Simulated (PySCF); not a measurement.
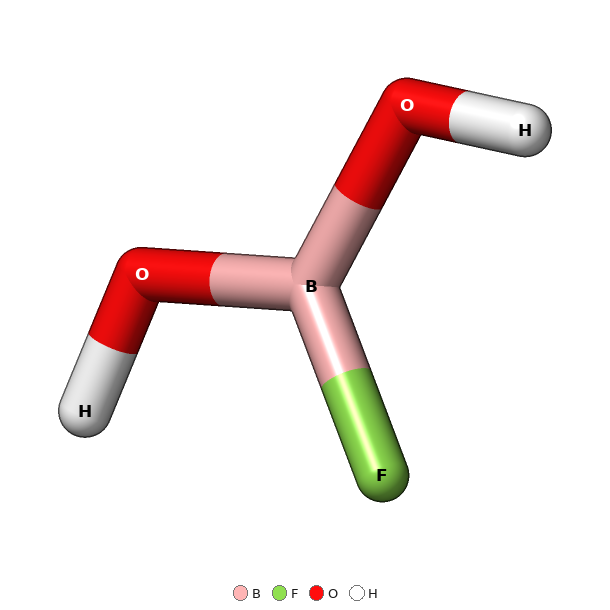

A stick model of a molecule.

The geometry was computed by an optimisation with PBE0-D4/def2-TZVP. No frequency run is at hand to confirm it as a minimum.

Give the formula.

BFH2O2, 6 atoms: 1 boron, 1 fluorine, 2 hydrogen and 2 oxygen.

How many bonds of each kind are drawn?

2 O–H, 2 B–O, 1 B–F. Sticks follow a distance rule.

Time and hardware: a run of the PBE0-D4/def2-TZVP relaxation behind this (6 atoms in its input) took 13 s of wall time on 4 threads of Intel Xeon Platinum 8488C. The host was shared with other jobs, which can slow a run.
